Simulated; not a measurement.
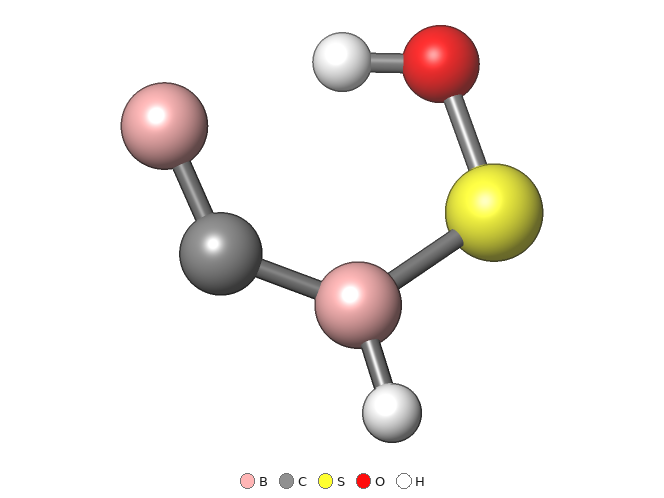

The computed structure is the end point of a PBE0-D4/def2-TZVP optimisation. No frequency run is at hand to confirm it as a minimum. Level of theory: RKS PBE0-D4/def2-TZVP.

Predict the main results.

The species is CH₂B₂OS.
- dipole moment: 1.87 D
- dispersion correction: −15.4 kJ/mol

The PBE0-D4/def2-TZVP run behind this (7 atoms in its input) took 77 s of wall time on 2 threads of Intel Xeon Platinum 8259CL. The host was shared, so the time is rough. The program was a development build.
